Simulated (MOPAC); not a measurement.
# C2H5BO (SMILES B/C=C/O) at PM6-D3

Aim: the vertical ionisation energy of C2H5BO at PM6-D3, from 2 runs. 

Program for the calculation: MOPAC 23.2.5.

13 further runs of the same task are left out: 1 that didn't finish, 12 set aside as unsound or not needed.

**1. The structure to begin with**

C2H5BO: 9 atoms, total charge 0, spin state singlet. As SMILES, `B/C=C/O`. The shape was relaxed beforehand at PM6-D3. This is a higher conformer, about 8 kJ/mol above the lowest found by a separate search.

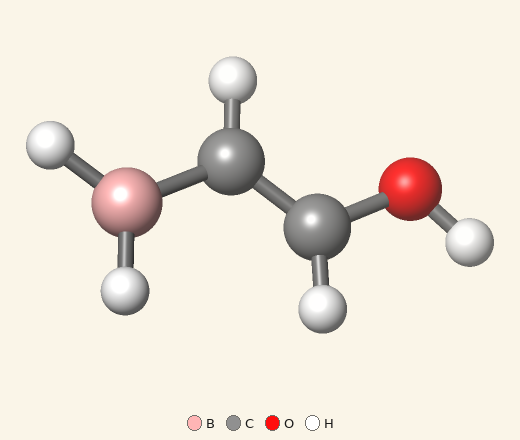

The structure, seen from a chosen angle (boron pink, carbon grey, oxygen red, hydrogen white).

**2. The harmonic vibrations at PM6-D3**

mol.mop reads:

```
PM6-D3 FORCE THERMO AUX(PRECISION=6) THREADS=1
C2H5BO

B     -0.276223 1     0.922999 1    -1.343092 1
C      0.517277 1     0.034588 1    -0.381141 1
C     -0.091102 1    -0.403722 1     0.728863 1
O      0.635919 1    -1.202464 1     1.582927 1
H      0.252436 1     1.312408 1    -2.326905 1
H     -1.397920 1     1.201374 1    -1.085955 1
H      1.544873 1    -0.219614 1    -0.616236 1
H     -1.112158 1    -0.199391 1     1.041571 1
H      0.116268 1    -1.480928 1     2.370965 1
```

Launch:

```console
$ mopac mol.mop
```

mol.out:

```text
MOPAC v23.2.5
PM6-D3 CALCULATION RESULTS
[...]
           Empirical Formula: C2 H5 O B  =     9 atoms
      MOLECULAR POINT GROUP   :   Cs
[...]
 DIPOLE           X         Y         Z       TOTAL
 POINT-CHG.    -0.408     2.141     0.001     2.179
 HYBRID         1.005     0.435     0.000     1.095
 SUM            0.597     2.576     0.001     2.645
          GRADIENT NORM =   0.09289
[...]
          ZERO POINT ENERGY      39.887 KCAL/MOL
[...]
 FREQUENCY           185.77         B 1 -- C 2         +36.2% (192.7%)      0.0%
[...]
 FREQUENCY           240.52         B 1 -- H 5         +34.6% (145.0%)      0.0%
[...]
 FREQUENCY          2716.16         C 3 -- H 8         +92.4% ( 97.6%)     99.9%
[...]
 FREQUENCY          2759.19         C 2 -- H 7         +94.0% ( 97.8%)     99.8%
[...]
 FREQUENCY          2860.91         B 1 -- H 6         +53.8% ( 73.5%)     95.3%
[...]
 FREQUENCY          2956.55         B 1 -- H 5         +53.3% ( 74.4%)     97.9%
[...]
   TEMP. (K)   PARTITION FUNCTION   H.O.F.    ENTHALPY  HEAT CAPACITY ENTROPY
                                   KCAL/MOL   CAL/MOLE    CAL/K/MOL  CAL/K/MOL
 298.00  VIB.     0.4924D+01                  1539.5235    11.4866     8.3341
         ROT.     0.3210D+05                   888.2803     2.9808    23.6014
         INT.     0.1581D+06                  2427.8038    14.4674    31.9354
         TRA.     0.4037D+27                  1480.4672     4.9680    37.9806
         TOT.                      -14.522    3908.2709    19.4354    69.9160
 200.00  VIB.     0.2181D+01                   616.9406     7.3914     4.6341
         ROT.     0.1765D+05                   596.1613     2.9808    22.4127
[...]
           FORCE CONSTANT IN CARTESIAN COORDINATES (Millidynes/A)
    ATOM   CHEMICAL       X               Y               Z
   NUMBER   SYMBOL  FORCE CONSTANT  FORCE CONSTANT  FORCE CONSTANT
      1       B        7.560489        7.797328        1.744743
      2       C        9.020591       11.273330        1.679392
      3       C        8.715013       12.131074        2.043756
      4       O        6.833802        3.988573        0.261766
      5       H        1.530368        3.622038        0.214904
      6       H        1.589440        3.566059        0.215976
      7       H        1.430563        3.502317        0.364666
      8       H        1.414959        3.579240        0.344849
      9       H        1.582492        2.847072        0.076108
[...]
 * JOB ENDED NORMALLY *
[...]
```

Run time: 0.06 s. Hardware: 1 thread of Intel Xeon 6975P-C (Granite Rapids), shared host.

**3. The doublet cation: the energy at PM6-D3**

input.mop reads:

```
PM6-D3 CHARGE=1 UHF DOUBLET DISP 1SCF AUX(PRECISION=6) T=10M THREADS=1
C2H5BO

B -0.276223 1 0.922999 1 -1.343092 1
C 0.517277 1 0.034588 1 -0.381141 1
C -0.091102 1 -0.403722 1 0.728863 1
O 0.635919 1 -1.202464 1 1.582927 1
H 0.252436 1 1.312408 1 -2.326905 1
H -1.397920 1 1.201374 1 -1.085955 1
H 1.544873 1 -0.219614 1 -0.616236 1
H -1.112158 1 -0.199391 1 1.041571 1
H 0.116268 1 -1.480928 1 2.370965 1
```

Launch:

```console
$ mopac input.mop
```

input.out:

```text
MOPAC v23.2.5
PM6-D3 CALCULATION RESULTS
[...]
           Empirical Formula: C2 H5 O B  =     9 atoms
      MOLECULAR POINT GROUP   :   Cs
[...]
     SCF FIELD WAS ACHIEVED
[...]
                              SUM =        203.15253 KCAL/MOL = FINAL HEAT OF FORMATION
          TOTAL ENERGY            =       -649.02866 EV
          ELECTRONIC ENERGY       =      -1899.85881 EV
          CORE-CORE REPULSION     =       1250.83014 EV
          COSMO AREA              =        103.55 SQUARE ANGSTROMS
          COSMO VOLUME            =         86.15 CUBIC ANGSTROMS
          IONIZATION POTENTIAL    =         16.183787 EV
          ALPHA SOMO LUMO (EV)    =        -16.185 -6.810
          BETA  SOMO LUMO (EV)    =        -16.184 -9.026
          NO. OF ALPHA ELECTRONS  =         11
          NO. OF BETA  ELECTRONS  =         10
          MOLECULAR WEIGHT        =         55.8709         POINT GROUP:  Cs
[...]
                             CARTESIAN COORDINATES
   1    B       -0.276223000     0.922999000    -1.343092000
   2    C        0.517277000     0.034588000    -0.381141000
   3    C       -0.091102000    -0.403722000     0.728863000
   4    O        0.635919000    -1.202464000     1.582927000
   5    H        0.252436000     1.312408000    -2.326905000
   6    H       -1.397920000     1.201374000    -1.085955000
   7    H        1.544873000    -0.219614000    -0.616236000
   8    H       -1.112158000    -0.199391000     1.041571000
   9    H        0.116268000    -1.480928000     2.370965000
           Empirical Formula: C2 H5 O B  =     9 atoms
      MOLECULAR POINT GROUP   :   Cs
[...]
              NET ATOMIC CHARGES AND DIPOLE CONTRIBUTIONS
  ATOM NO.   TYPE          CHARGE      No. of ELECS.   s-Pop       p-Pop
    1          B           0.199472        2.8005     1.12740     1.67313
    2          C          -0.149355        4.1494     1.20041     2.94894
    3          C           0.218019        3.7820     1.16638     2.61561
    4          O          -0.130747        6.1307     1.82971     4.30104
    5          H           0.064904        0.9351     0.93510
    6          H           0.041846        0.9582     0.95815
    7          H           0.215510        0.7845     0.78449
    8          H           0.195538        0.8045     0.80446
    9          H           0.344813        0.6552     0.65519
 DIPOLE           X         Y         Z       TOTAL
 POINT-CHG.    -1.592     0.099     0.845     1.805
 HYBRID         0.377    -0.810     1.099     1.416
 SUM           -1.215    -0.711     1.943     2.400
[...]
                    (S**2)  =    0.780377
[...]
 * JOB ENDED NORMALLY *
[...]
```

Wall time 0.04 s (1 thread of Intel Xeon 6975P-C (Granite Rapids), shared host).

**4. Outcome**

At PM6-D3:

| quantity | value |
| --- | --- |
| run 2, PM6-D3: heat of formation | -14.5 kcal/mol |
| run 2, PM6-D3: lowest harmonic wavenumber | 186 cm⁻¹ |
| run 2, PM6-D3: highest harmonic wavenumber | 2957 cm⁻¹ |
| run 2, PM6-D3: zero-point energy | 166.9 kJ/mol |
| doublet cation: total energy | -23.85136 Eh |
| doublet cation: HOMO energy (over α and β) | -16.18 eV |
| doublet cation: LUMO energy (over α and β) | -9.03 eV |
| doublet cation: dispersion energy | -4.69 kJ/mol |
| doublet cation: heat of formation | 203.2 kcal/mol |
| doublet cation: ⟨S²⟩ | 0.780 |
| vertical ionisation energy (to the doublet cation) | 9.439 eV |

In words: Removing an electron at fixed nuclei costs 9.44 eV (911 kJ/mol). All 21 modes (run 2, PM6-D3) are real, so the shape is a minimum at this level.
